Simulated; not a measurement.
System: atomic krypton (Kr), configuration [Ar] 3d10 4s2 4p6. The calculation used the in-house radial solver at this level: scalar-relativistic Kohn-Sham, PBE, spin-unpolarised, spherical densities, finite nucleus.

Wanted: the reduced density gradient s and the kinetic indicator α = (τ − τW)/τunif, the ingredients of GGAs and meta-GGAs.

s starts near 0.60 at the inner end, has maxima between the shells at r = 0.040 bohr (0.75), 0.20 bohr (0.62) and 0.88 bohr (0.87), and grows in the tail, to 4.2 at 4.4 bohr. α peaks at r = 0.069 bohr (1.5), 0.26 bohr (1.7) and 1.0 bohr (2.0), where shells overlap, and is small where one s orbital dominates. In the tail α rises again, to 3.1 at the end, as it does where the highest occupied level has l > 0.

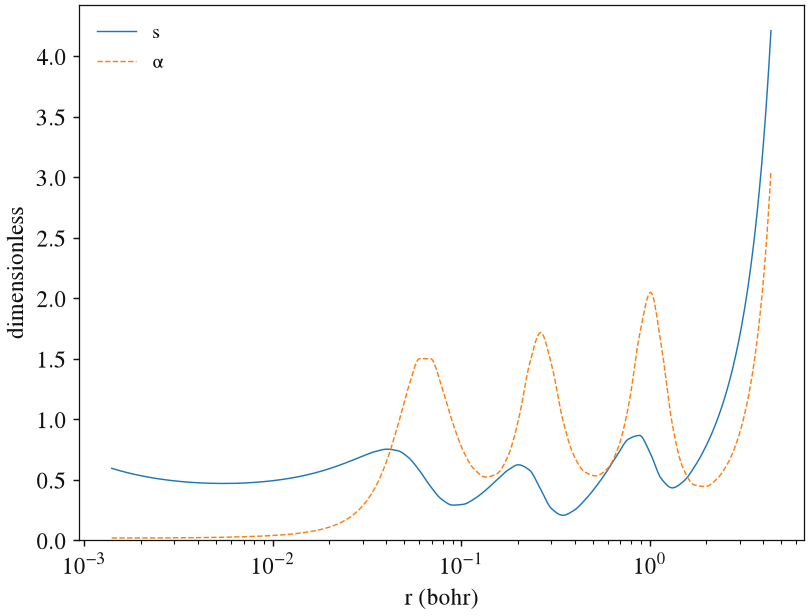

Cost: the run behind this took 7.6 s of wall time on one thread (processor not recorded).
